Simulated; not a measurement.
Abstraction of H: AlH2Br + SiH(CC)F2 → AlHBr + C2H2F2Si

Species: AlH2Br `[AlH2][Br]`, singlet; SiH(CC)F2, doublet; AlHBr `[AlH][Br]`, doublet; C2H2F2Si `C#C[SiH](F)F`, singlet. A radical takes H: the energy is the difference in strength between the Al–H bond broken and the C–H bond made.

Shapes, held fixed at every level: PBE0-D4/def2-TZVP. Programs: an electronic-structure code. The zero-point and thermal change to 298 K, harmonic and unscaled (PBE0-D4/def2-TZVP), is +9.2 kJ/mol.

```csv
level,kind,ΔH(298 K) (kJ/mol),core time (sum over the molecules)
HF/def2-SVP,Hartree–Fock,-148.1,–
SPW92/def2-TZVPP,LDA,-242.3,27 s
PBE-D4/def2-TZVPP,GGA,-223.8,49 s
r2SCAN-D4/def2-TZVPP,meta-GGA,-208.6,59 s
PBE0-D4/def2-TZVPP,global hybrid,-220.3,40 s
wB97X-V/def2-TZVPP,range-separated hybrid,-211.5,2.2 min
B2PLYP/def2-TZVPP,double hybrid,-216.3,57 s
```

B2PLYP/def2-TZVPP gives ΔH(298 K) = -216.3 kJ/mol; the levels span -242.3 to -148.1. The median of the levels is -216.3. No measured value is set beside it here. Spin contamination: SiH(CC)F2 (⟨S²⟩ up to 1.18). Open shells run unrestricted unless RO is named. Relativity is left out for Br unless named. Correlated rows may include outer-core shells of Br, which these sets cover unevenly. Core time is wall time times threads, on shared x86 and Arm servers, and rough.

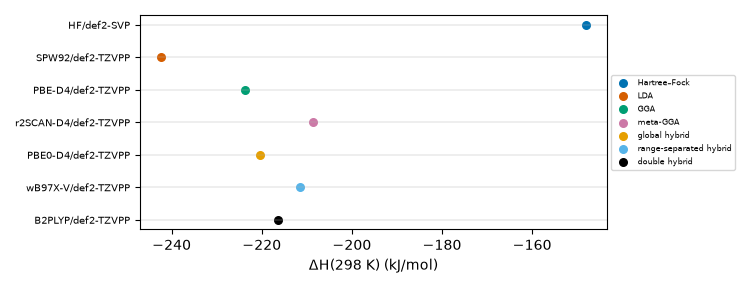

The values of the table, level by level.

Timing: 32 timed runs behind this (inputs of 3 to 7 atoms) needed 0.6 to 67 s of wall time each (median 5.2 s), on 2 to 4 threads of AMD EPYC 7R13 (where recorded). Among them: PBE-D4/def2-TZVPP single point (4 runs), 1.5 to 9.5 s each; PBE0-D4/def2-TZVP vibrational analysis (4 runs), 25 to 67 s each. Each time covers all that its run computed. Some hosts were shared with other jobs. The program was a development build.
